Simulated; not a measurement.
# A Te vacancy in zincblende BeTe, 63 atoms, charge 0

How high is the barrier for this jump? The start is relaxed, a band joins it to the far end, and PBEsol and HSE06 are the levels used.

All numbers are computed with an electronic-structure code (PAW, plane waves).

## Step 1: The system as built

63 atoms (32 Be, 31 Te); a = 11.209 Å, b = 11.209 Å, c = 11.209 Å, α = 90.00°, β = 90.00°, γ = 90.00°. All atoms were shaken off their sites by about 0.02 Å along each axis. Defect site 1: (0.625, 0.625, 0.625).

Steps to follow: (2) PBEsol relaxation at the single k point (¼, ¼, ¼), on 1 × NVIDIA GB200 with 8 threads of Arm Neoverse-V2; (3) HSE06 single point at the single k point (¼, ¼, ¼), on 1 × NVIDIA GB200 with 8 threads of Arm Neoverse-V2; (4) PBEsol band at the single k point (¼, ¼, ¼), on 1 × NVIDIA GB200 with 8 threads of Arm Neoverse-V2; (5) HSE06 single point at the single k point (¼, ¼, ¼), on 1 × NVIDIA GB200 with 8 threads of Arm Neoverse-V2.

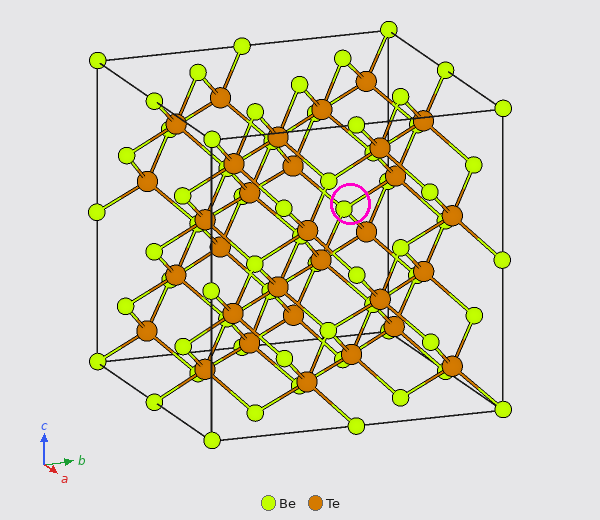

The starting cell, seen slightly off an axis (beryllium green, tellurium orange). Rings mark the defect. Atoms on faces are repeated.

## Step 2: Relaxation of the positions (PBEsol)

Contents of in.yaml:

```yaml
crystal:
  lattice:
    - [11.209443, 0.000000, 0.000000]
    - [0.000000, 11.209443, 0.000000]
    - [0.000000, 0.000000, 11.209443]
  atoms:
    - { symbol: Be, position: [0.000444, 0.001801, 0.002667] }
    - { symbol: Be, position: [0.999904, 0.998620, 0.498902] }
    - { symbol: Be, position: [0.999958, 0.497528, 0.999252] }
    - { symbol: Be, position: [0.997971, 0.499741, 0.500073] }
    - { symbol: Be, position: [0.499322, 0.000458, 0.998312] }
    - { symbol: Be, position: [0.500132, 0.999385, 0.498529] }
    - { symbol: Be, position: [0.499694, 0.498883, 0.002169] }
    - { symbol: Be, position: [0.501492, 0.502621, 0.500020] }
    - { symbol: Be, position: [0.247365, 0.249198, 0.002096] }
    - { symbol: Be, position: [0.249164, 0.248435, 0.500261] }
    - { symbol: Be, position: [0.248338, 0.745940, 0.997953] }
    - { symbol: Be, position: [0.250161, 0.749481, 0.497742] }
    - { symbol: Be, position: [0.747367, 0.249461, 0.002060] }
    - { symbol: Be, position: [0.750816, 0.246599, 0.497939] }
    - { symbol: Be, position: [0.750403, 0.747280, 0.002161] }
    - { symbol: Be, position: [0.751606, 0.747552, 0.500548] }
    - { symbol: Be, position: [0.250754, 0.999130, 0.252043] }
    - { symbol: Be, position: [0.251134, 0.002612, 0.752464] }
    - { symbol: Be, position: [0.247668, 0.496772, 0.250861] }
    - { symbol: Be, position: [0.250794, 0.502393, 0.747942] }
    - { symbol: Be, position: [0.750716, 0.000597, 0.249246] }
    - { symbol: Be, position: [0.747733, 0.999858, 0.748716] }
    - { symbol: Be, position: [0.750141, 0.499410, 0.250904] }
    - { symbol: Be, position: [0.753095, 0.499789, 0.747922] }
    - { symbol: Be, position: [0.997996, 0.251337, 0.248264] }
    - { symbol: Be, position: [0.997017, 0.249655, 0.747361] }
    - { symbol: Be, position: [0.000886, 0.752659, 0.251795] }
    - { symbol: Be, position: [0.998429, 0.750512, 0.750140] }
    - { symbol: Be, position: [0.499769, 0.249295, 0.250220] }
    - { symbol: Be, position: [0.499606, 0.250064, 0.749592] }
    - { symbol: Be, position: [0.502888, 0.749668, 0.247372] }
    - { symbol: Be, position: [0.500732, 0.751503, 0.750449] }
    - { symbol: Te, position: [0.122978, 0.122757, 0.123969] }
    - { symbol: Te, position: [0.127346, 0.122664, 0.621649] }
    - { symbol: Te, position: [0.125110, 0.624987, 0.125077] }
    - { symbol: Te, position: [0.124301, 0.623895, 0.620471] }
    - { symbol: Te, position: [0.624494, 0.124852, 0.127782] }
    - { symbol: Te, position: [0.627299, 0.124473, 0.625189] }
    - { symbol: Te, position: [0.626828, 0.627592, 0.126318] }
    - { symbol: Te, position: [0.374793, 0.376300, 0.123754] }
    - { symbol: Te, position: [0.377263, 0.375953, 0.623426] }
    - { symbol: Te, position: [0.375541, 0.872696, 0.127619] }
    - { symbol: Te, position: [0.378332, 0.876356, 0.627915] }
    - { symbol: Te, position: [0.874789, 0.377120, 0.125591] }
    - { symbol: Te, position: [0.875209, 0.379193, 0.628218] }
    - { symbol: Te, position: [0.875065, 0.876055, 0.126364] }
    - { symbol: Te, position: [0.875017, 0.876165, 0.626175] }
    - { symbol: Te, position: [0.371377, 0.124271, 0.374269] }
    - { symbol: Te, position: [0.376426, 0.123522, 0.877393] }
    - { symbol: Te, position: [0.374567, 0.621753, 0.374439] }
    - { symbol: Te, position: [0.374806, 0.624736, 0.873920] }
    - { symbol: Te, position: [0.871453, 0.124305, 0.378207] }
    - { symbol: Te, position: [0.872184, 0.127166, 0.875190] }
    - { symbol: Te, position: [0.879949, 0.626800, 0.375558] }
    - { symbol: Te, position: [0.873868, 0.628286, 0.876434] }
    - { symbol: Te, position: [0.122965, 0.374522, 0.376946] }
    - { symbol: Te, position: [0.125460, 0.374205, 0.873268] }
    - { symbol: Te, position: [0.125966, 0.875464, 0.376619] }
    - { symbol: Te, position: [0.124327, 0.875439, 0.875921] }
    - { symbol: Te, position: [0.623887, 0.376301, 0.375429] }
    - { symbol: Te, position: [0.627607, 0.374672, 0.874015] }
    - { symbol: Te, position: [0.626700, 0.875380, 0.376304] }
    - { symbol: Te, position: [0.626136, 0.874647, 0.876491] }
  symmetry: { detect: false }
kpoints:
  mp_grid: { grid: [1, 1, 1], shift: [0.25, 0.25, 0.25] }
hamiltonian:
  xc: pbesol
scf:
  occupations: { method: fermi_dirac, width: 0.01 }
relax:
  f_tol: 0.03
  max_steps: 80
  escape_saddle: false
  adjacent_minimum: "off"
output:
  forces: true
  eigenvalues: true
  populations: true
```

On the command line:

```sh
$ dft run in.yaml --threads 8 --pin off --max-ram 118750MiB --runs-dir r --events-out ev --progress --plain --backend cuda --devices 0, --max-vram 170GiB
```

From the report of the run (the log itself wasn't saved):

```
                           item             value
                    plane waves             27609
                       k points                 1
                          bands               343
                      electrons               560
SCF iterations of the last step                 6
               free energy (eV)      -216856.1653
        E at zero smearing (eV)      -216856.1653
              Fermi energy (eV)             8.318
           largest force (eV/Å)  0.024 on atom 32
```

Run time: 4.6 s. Hardware: 1 × NVIDIA GB200 with 8 threads of Arm Neoverse-V2, shared host; peak host memory 1.9 GiB.

Step by step:

```
accepted step  energy change (eV)  largest force component (eV/Å)  SCF cycles
            1               0.000                           0.597           6
            2              -0.194                           0.525           6
            3              -0.423                           0.067           5
            4              -0.431                           0.021           6
```

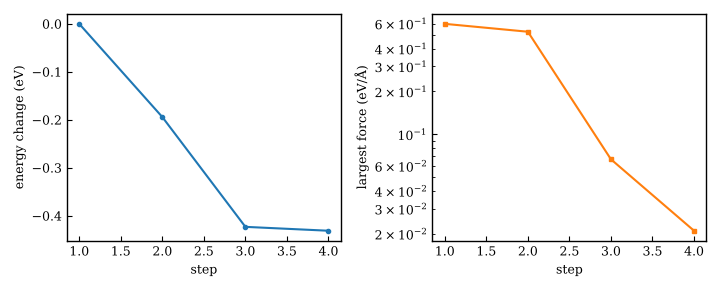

Energy and largest force component along the relaxation.

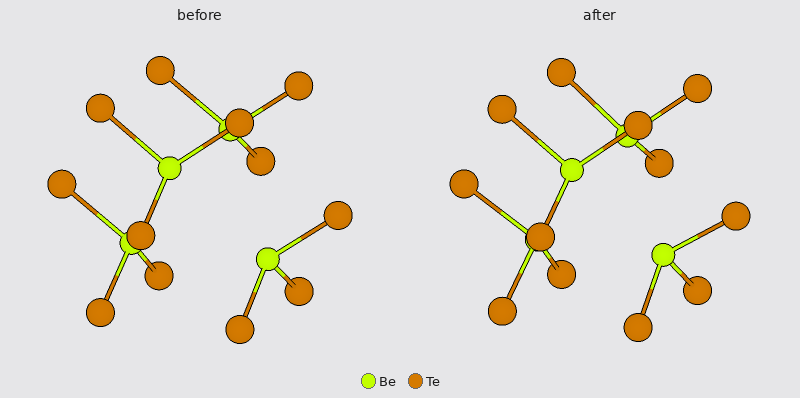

The atoms within about 4 Å of the defect, before and after.

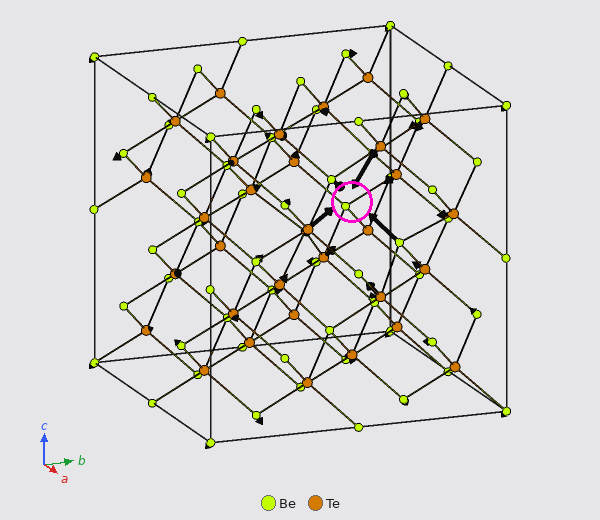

The relaxed cell; black arrows show the larger shifts of the atoms, drawn 8 times longer.

Neighbours of the vacant site, before and after:

```
atom  before (Å)  after (Å)  own shift (Å)
 Be8       2.400      2.215          0.187
Be16       2.418      2.229          0.192
Be32       2.435      2.236          0.201
Be24       2.435      2.237          0.202
```

Spacing of the frontier levels at the single k point (¼, ¼, ¼): 1.84 eV (7.396 to 9.241 eV).

## Step 3: HSE06 on the final geometry

Contents of in.yaml:

```yaml
crystal:
  lattice:
    - [11.209443, 0.000000, 0.000000]
    - [0.000000, 11.209443, 0.000000]
    - [0.000000, 0.000000, 11.209443]
  atoms:
    - { symbol: Be, position: [0.999943, 0.999876, 0.000112] }
    - { symbol: Be, position: [0.998285, 0.998169, 0.500380] }
    - { symbol: Be, position: [0.998333, 0.500133, 0.998478] }
    - { symbol: Be, position: [0.999379, 0.499861, 0.500023] }
    - { symbol: Be, position: [0.500183, 0.998153, 0.998471] }
    - { symbol: Be, position: [0.499902, 0.999406, 0.500065] }
    - { symbol: Be, position: [0.499921, 0.499947, 0.999536] }
    - { symbol: Be, position: [0.510975, 0.510780, 0.511032] }
    - { symbol: Be, position: [0.250052, 0.249958, 0.000271] }
    - { symbol: Be, position: [0.251890, 0.251817, 0.500499] }
    - { symbol: Be, position: [0.251442, 0.749798, 0.998461] }
    - { symbol: Be, position: [0.250438, 0.749465, 0.499986] }
    - { symbol: Be, position: [0.749886, 0.251410, 0.998498] }
    - { symbol: Be, position: [0.749626, 0.250341, 0.500022] }
    - { symbol: Be, position: [0.749626, 0.749536, 0.999182] }
    - { symbol: Be, position: [0.739601, 0.739701, 0.509846] }
    - { symbol: Be, position: [0.250024, 0.999981, 0.250210] }
    - { symbol: Be, position: [0.251429, 0.998204, 0.750082] }
    - { symbol: Be, position: [0.251879, 0.500242, 0.252036] }
    - { symbol: Be, position: [0.250478, 0.499760, 0.749714] }
    - { symbol: Be, position: [0.749859, 0.998185, 0.251672] }
    - { symbol: Be, position: [0.749639, 0.999004, 0.749769] }
    - { symbol: Be, position: [0.749580, 0.499803, 0.250575] }
    - { symbol: Be, position: [0.739990, 0.509436, 0.740080] }
    - { symbol: Be, position: [0.000102, 0.249936, 0.250209] }
    - { symbol: Be, position: [0.998328, 0.251406, 0.750083] }
    - { symbol: Be, position: [0.998253, 0.749819, 0.251656] }
    - { symbol: Be, position: [0.999047, 0.749523, 0.749680] }
    - { symbol: Be, position: [0.500312, 0.251806, 0.252001] }
    - { symbol: Be, position: [0.499883, 0.250344, 0.749834] }
    - { symbol: Be, position: [0.499830, 0.749535, 0.250616] }
    - { symbol: Be, position: [0.509497, 0.739954, 0.739971] }
    - { symbol: Te, position: [0.125186, 0.125096, 0.125347] }
    - { symbol: Te, position: [0.125303, 0.125252, 0.624843] }
    - { symbol: Te, position: [0.125364, 0.624622, 0.125572] }
    - { symbol: Te, position: [0.125088, 0.624974, 0.625212] }
    - { symbol: Te, position: [0.624695, 0.125240, 0.125460] }
    - { symbol: Te, position: [0.625073, 0.125039, 0.625222] }
    - { symbol: Te, position: [0.625064, 0.625008, 0.125246] }
    - { symbol: Te, position: [0.375640, 0.375573, 0.125526] }
    - { symbol: Te, position: [0.379531, 0.379424, 0.625225] }
    - { symbol: Te, position: [0.375507, 0.874655, 0.125305] }
    - { symbol: Te, position: [0.379013, 0.871033, 0.624773] }
    - { symbol: Te, position: [0.874754, 0.375432, 0.125312] }
    - { symbol: Te, position: [0.871092, 0.378932, 0.624786] }
    - { symbol: Te, position: [0.874624, 0.874547, 0.125147] }
    - { symbol: Te, position: [0.870989, 0.870939, 0.624942] }
    - { symbol: Te, position: [0.375600, 0.125333, 0.375741] }
    - { symbol: Te, position: [0.375500, 0.125063, 0.874910] }
    - { symbol: Te, position: [0.379599, 0.624962, 0.379732] }
    - { symbol: Te, position: [0.378999, 0.624603, 0.871161] }
    - { symbol: Te, position: [0.874759, 0.125060, 0.375665] }
    - { symbol: Te, position: [0.874614, 0.124913, 0.874787] }
    - { symbol: Te, position: [0.870972, 0.624593, 0.379219] }
    - { symbol: Te, position: [0.871138, 0.624708, 0.871262] }
    - { symbol: Te, position: [0.125395, 0.375545, 0.375761] }
    - { symbol: Te, position: [0.125153, 0.375428, 0.874927] }
    - { symbol: Te, position: [0.125145, 0.874645, 0.375691] }
    - { symbol: Te, position: [0.124944, 0.874539, 0.874781] }
    - { symbol: Te, position: [0.625089, 0.379397, 0.379661] }
    - { symbol: Te, position: [0.624652, 0.378975, 0.871197] }
    - { symbol: Te, position: [0.624627, 0.870961, 0.379235] }
    - { symbol: Te, position: [0.624815, 0.870979, 0.871196] }
  symmetry: { detect: false }
kpoints:
  mp_grid: { grid: [1, 1, 1], shift: [0.25, 0.25, 0.25] }
hamiltonian:
  xc: hse06
scf:
  occupations: { method: fermi_dirac, width: 0.01 }
output:
  forces: true
  eigenvalues: true
  populations: true
  eigenstates: { kpoints: [[0.25, 0.25, 0.25]], e_range: [-6.0, 6.0], localisation: true }
```

On the command line:

```sh
$ dft run in.yaml --threads 8 --pin off --max-ram 118750MiB --runs-dir r --events-out ev --progress --plain --backend cuda --devices 0, --max-vram 170GiB
```

Only the run's report was kept, not its log:

```
                   item            value
            plane waves            27609
               k points                1
                  bands              343
              electrons              560
         SCF iterations               19
   outer exchange loops                2
       free energy (eV)     -219512.8533
E at zero smearing (eV)     -219512.8533
      Fermi energy (eV)            8.439
   largest force (eV/Å)  0.020 on atom 8
```

Run time: 20 s. Hardware: 1 × NVIDIA GB200 with 8 threads of Arm Neoverse-V2, shared host; peak host memory 4.2 GiB.

Top filled level 7.240 eV, lowest empty level 9.639 eV: 2.40 eV apart at the single k point (¼, ¼, ¼).

Frontier states and how far they spread:

```
level (eV)  spin  filling  atoms sharing it  main element  its share  largest atom
      0.00  both     2.00               8.9            Be       0.78   Be16 (0.17)
      2.40  both     0.00              10.8            Be       0.74    Be8 (0.26)
      2.66  both     0.00              42.6            Be       0.66             –
      2.66  both     0.00              43.1            Be       0.66             –
      2.81  both     0.00              55.0            Be       0.62             –
      2.84  both     0.00              15.9            Be       0.70   Be24 (0.19)
      2.85  both     0.00              15.9            Be       0.70   Be16 (0.20)
```

Forces by HSE06 reach 0.02 eV/Å at most on these atoms (on Be8).

## Step 4: The band

Changes to in.yaml since step 3:

```diff
@@ -73,9 +73,73 @@
 hamiltonian:
-  xc: hse06
+  xc: pbesol
 scf:
   occupations: { method: fermi_dirac, width: 0.01 }
-output:
-  forces: true
-  eigenvalues: true
-  populations: true
-  eigenstates: { kpoints: [[0.25, 0.25, 0.25]], e_range: [-6.0, 6.0], localisation: true }
+neb:
+  images: 5
+  f_tol: 0.06
+  max_iterations: 90
+  relax_end_points: true
+  final_atoms:
+    - { symbol: Be, position: [0.999943, 0.999876, 0.000112] }
+    - { symbol: Be, position: [0.998285, 0.998169, 0.500380] }
+    - { symbol: Be, position: [0.998333, 0.500133, 0.998478] }
+    - { symbol: Be, position: [0.999379, 0.499861, 0.500023] }
+    - { symbol: Be, position: [0.500183, 0.998153, 0.998471] }
+    - { symbol: Be, position: [0.499902, 0.999406, 0.500065] }
+    - { symbol: Be, position: [0.499921, 0.499947, 0.999536] }
+    - { symbol: Be, position: [0.510975, 0.510780, 0.511032] }
+    - { symbol: Be, position: [0.250052, 0.249958, 0.000271] }
+    - { symbol: Be, position: [0.251890, 0.251817, 0.500499] }
+    - { symbol: Be, position: [0.251442, 0.749798, 0.998461] }
+    - { symbol: Be, position: [0.250438, 0.749465, 0.499986] }
+    - { symbol: Be, position: [0.749886, 0.251410, 0.998498] }
+    - { symbol: Be, position: [0.749626, 0.250341, 0.500022] }
+    - { symbol: Be, position: [0.749626, 0.749536, 0.999182] }
+    - { symbol: Be, position: [0.739601, 0.739701, 0.509846] }
+    - { symbol: Be, position: [0.250024, 0.999981, 0.250210] }
+    - { symbol: Be, position: [0.251429, 0.998204, 0.750082] }
+    - { symbol: Be, position: [0.251879, 0.500242, 0.252036] }
+    - { symbol: Be, position: [0.250478, 0.499760, 0.749714] }
+    - { symbol: Be, position: [0.749859, 0.998185, 0.251672] }
+    - { symbol: Be, position: [0.749639, 0.999004, 0.749769] }
+    - { symbol: Be, position: [0.749580, 0.499803, 0.250575] }
+    - { symbol: Be, position: [0.739990, 0.509436, 0.740080] }
+    - { symbol: Be, position: [0.000102, 0.249936, 0.250209] }
+    - { symbol: Be, position: [0.998328, 0.251406, 0.750083] }
+    - { symbol: Be, position: [0.998253, 0.749819, 0.251656] }
+    - { symbol: Be, position: [0.999047, 0.749523, 0.749680] }
+    - { symbol: Be, position: [0.500312, 0.251806, 0.252001] }
+    - { symbol: Be, position: [0.499883, 0.250344, 0.749834] }
+    - { symbol: Be, position: [0.499830, 0.749535, 0.250616] }
+    - { symbol: Be, position: [0.509497, 0.739954, 0.739971] }
+    - { symbol: Te, position: [0.125186, 0.125096, 0.125347] }
+    - { symbol: Te, position: [0.125303, 0.125252, 0.624843] }
+    - { symbol: Te, position: [0.125364, 0.624622, 0.125572] }
+    - { symbol: Te, position: [0.125088, 0.624974, 0.625212] }
+    - { symbol: Te, position: [0.624695, 0.125240, 0.125460] }
+    - { symbol: Te, position: [0.625073, 0.125039, 0.625222] }
+    - { symbol: Te, position: [0.625064, 0.625008, 0.125246] }
+    - { symbol: Te, position: [0.375640, 0.375573, 0.125526] }
+    - { symbol: Te, position: [0.379531, 0.379424, 0.625225] }
+    - { symbol: Te, position: [0.375507, 0.874655, 0.125305] }
+    - { symbol: Te, position: [0.379013, 0.871033, 0.624773] }
+    - { symbol: Te, position: [0.874754, 0.375432, 0.125312] }
+    - { symbol: Te, position: [0.871092, 0.378932, 0.624786] }
+    - { symbol: Te, position: [0.874624, 0.874547, 0.125147] }
+    - { symbol: Te, position: [0.870989, 0.870939, 0.624942] }
+    - { symbol: Te, position: [0.375600, 0.125333, 0.375741] }
+    - { symbol: Te, position: [0.375500, 0.125063, 0.874910] }
+    - { symbol: Te, position: [0.625000, 0.625000, 0.625000] }
+    - { symbol: Te, position: [0.378999, 0.624603, 0.871161] }
+    - { symbol: Te, position: [0.874759, 0.125060, 0.375665] }
+    - { symbol: Te, position: [0.874614, 0.124913, 0.874787] }
+    - { symbol: Te, position: [0.870972, 0.624593, 0.379219] }
+    - { symbol: Te, position: [0.871138, 0.624708, 0.871262] }
+    - { symbol: Te, position: [0.125395, 0.375545, 0.375761] }
+    - { symbol: Te, position: [0.125153, 0.375428, 0.874927] }
+    - { symbol: Te, position: [0.125145, 0.874645, 0.375691] }
+    - { symbol: Te, position: [0.124944, 0.874539, 0.874781] }
+    - { symbol: Te, position: [0.625089, 0.379397, 0.379661] }
+    - { symbol: Te, position: [0.624652, 0.378975, 0.871197] }
+    - { symbol: Te, position: [0.624627, 0.870961, 0.379235] }
+    - { symbol: Te, position: [0.624815, 0.870979, 0.871196] }
```

On the command line:

```sh
$ dft run in.yaml --threads 8 --pin off --max-ram 118750MiB --runs-dir r --events-out ev --progress --plain --backend cuda --devices 0, --max-vram 170GiB
```

Only the run's report was kept, not its log:

```
                           item             value
                    plane waves             27609
                       k points                 1
                          bands               343
                      electrons               560
SCF iterations of the last step                 6
               free energy (eV)      -216853.8866
        E at zero smearing (eV)      -216853.8866
              Fermi energy (eV)             8.335
           largest force (eV/Å)  0.036 on atom 12
```

It took 41 s on 1 × NVIDIA GB200 with 8 threads of Arm Neoverse-V2, shared host; peak host memory 2.7 GiB.

Images of the final band:

```
image  path (Å)  energy (eV)  Te50: x      y  z (Å)
    0      0.00        0.000    4.258  7.005  4.259
    1      1.15        0.593    4.403  7.146  4.405
    2      2.31        1.967    4.982  7.323  4.984
    3      3.46        2.280    5.679  7.436  5.681
    4      4.42        1.603    6.247  7.220  6.248
    5      5.37        0.316    6.715  6.979  6.717
    6      6.32        0.000    6.959  7.002  6.960
```

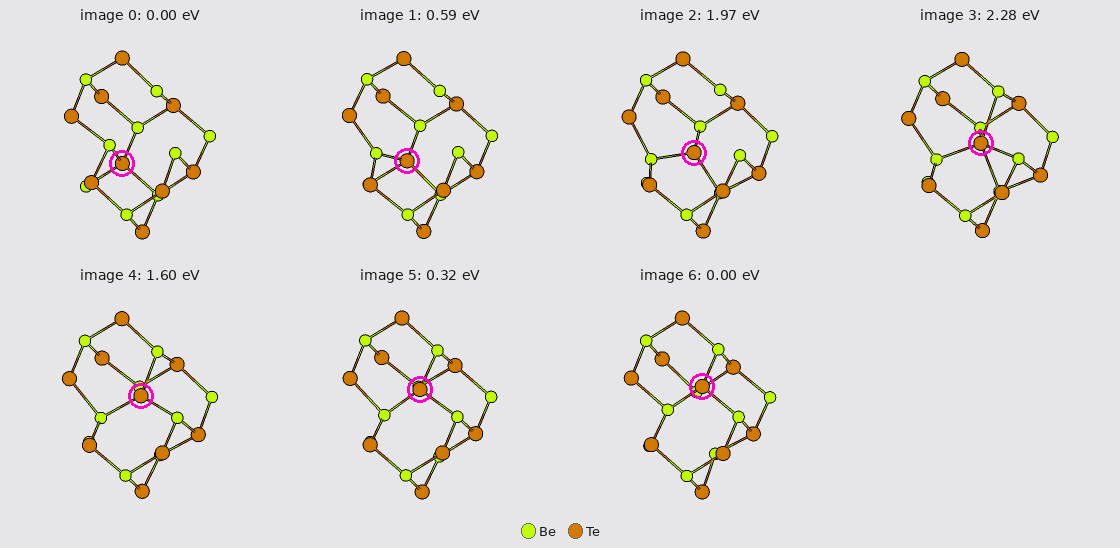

The atoms about the path in each image; Te50 is ringed.

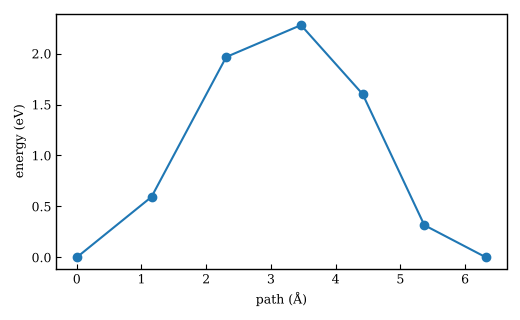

Energy along the path.

At the highest image the nearest atoms to Te50 are Be8 at 2.39 Å, Be32 at 2.75 Å, Be16 at 2.75 Å, Be12 at 2.79 Å, Be31 at 2.79 Å.

The barrier read from these images is 2.28 eV, at the single k point (¼, ¼, ¼) in a cell of 63 atoms.

(Continued in part 2 of 2.)
